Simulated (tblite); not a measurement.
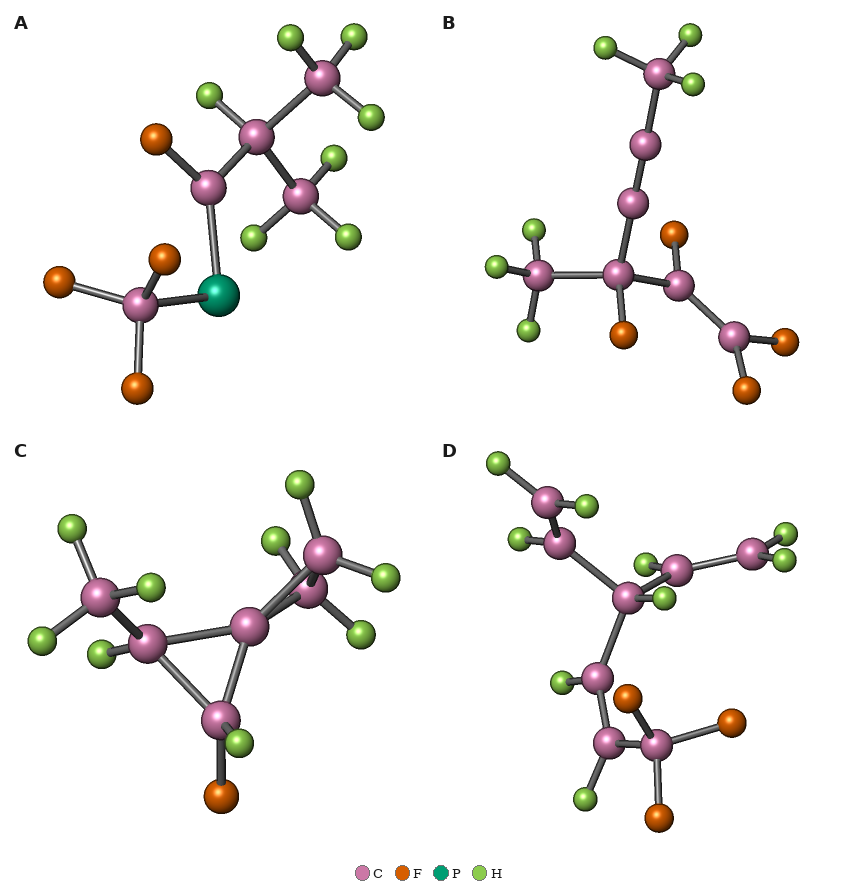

(Drawn from a calculation with tblite.)

```xyz
17
charge 0, multiplicity 1
C     3.1693    0.6327   -0.5246
C     1.7767    0.2965   -0.3668
C     0.6234    0.0014   -0.2245
C    -0.7821   -0.3522   -0.0633
C    -0.9571   -1.8576    0.1444
F    -1.4861    0.0177   -1.1993
C    -1.3474    0.4172    1.1160
F    -0.8381    0.0387    2.3048
C    -2.2429    1.3972    1.1008
F    -2.8307    1.8843    0.0258
F    -2.6765    2.0199    2.1895
H     3.2737    1.4371   -1.2511
H     3.7246   -0.2372   -0.8727
H     3.5784    0.9594    0.4305
H    -0.5307   -2.3843   -0.7055
H    -2.0161   -2.0949    0.2201
H    -0.4455   -2.1637    1.0526
```

Which panel shows the molecule in this file?

B. The file holds C7H6F4, `CC#C[C@](C)(F)C(F)=C(F)F`.

Time and hardware: 4 timed runs behind this (inputs of 16 to 20 atoms) took 0.4 to 1.1 s of wall time each, on 1 to 2 threads of various AMD EPYC, Arm Neoverse and Intel Xeon processors. The hosts were shared with other jobs, which can slow a run.
